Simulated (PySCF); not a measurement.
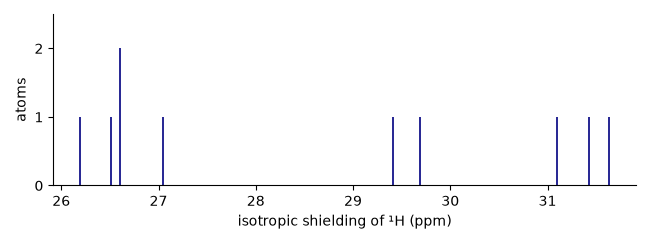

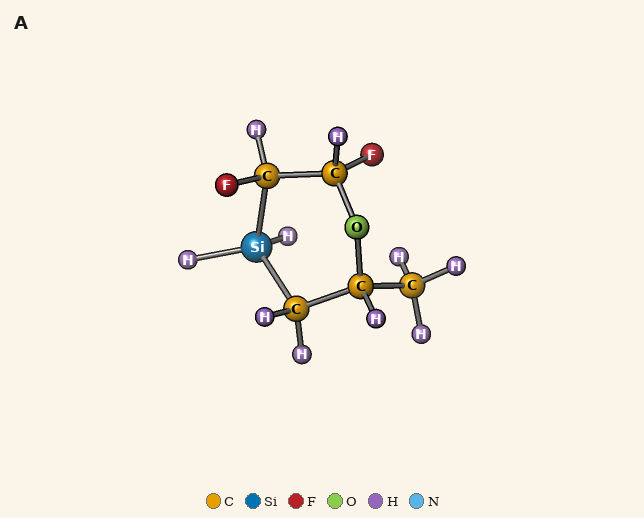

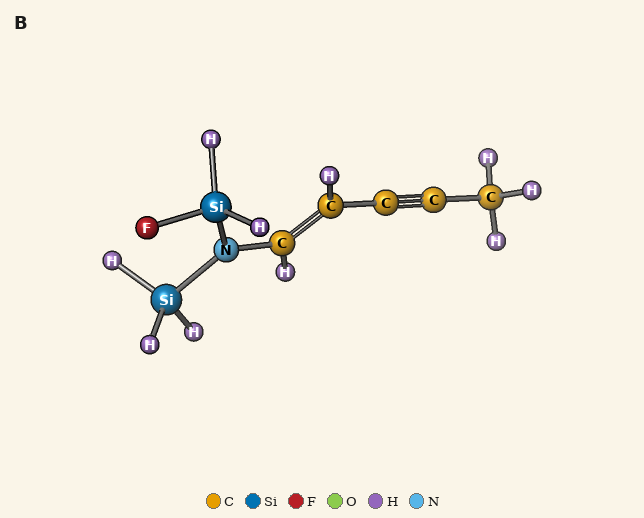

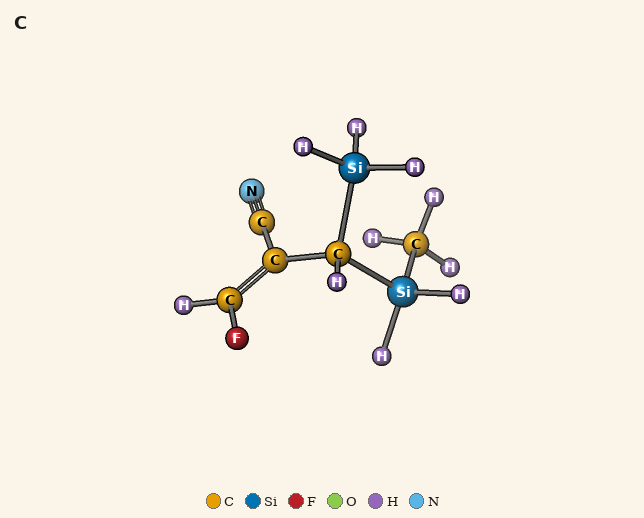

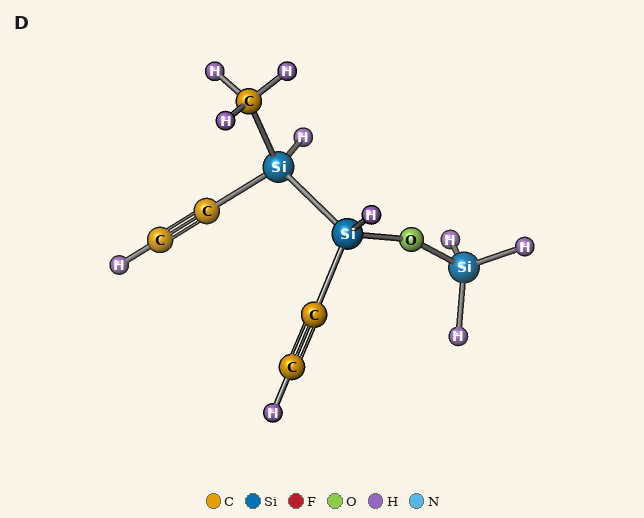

The sticks are computed shieldings of one of the molecules, for one fixed geometry (GFN2-xTB) with near-equal lines merged to their mean. Low shielding means a high chemical shift. Method: GIAO PBE0/pcSseg-1 NMR shielding, non-relativistic, gas phase (PySCF 2.14.0).

> Match the spectrum to a structure.

D, `C#C[Si@@H](C)[Si@@H](C#C)O[SiH3]`. Its 10 H atoms give lines at 26.19, 26.51, 26.61 (2 atoms), 27.05, 29.41, 29.69, 31.09, 31.43, 31.64 ppm.

The geometry is semi-empirical. Around Si such bond lengths and angles can be off by a tenth of an ångström or more and by several degrees, and values that hang on the shape move with them.

Time and hardware: 4 timed runs behind this (PBE0/pcSseg-1 NMR shielding; inputs of 19 atoms) needed 28 to 92 s of wall time each, on one thread of various AMD EPYC and Intel Xeon processors. The hosts were shared, so the times are rough.
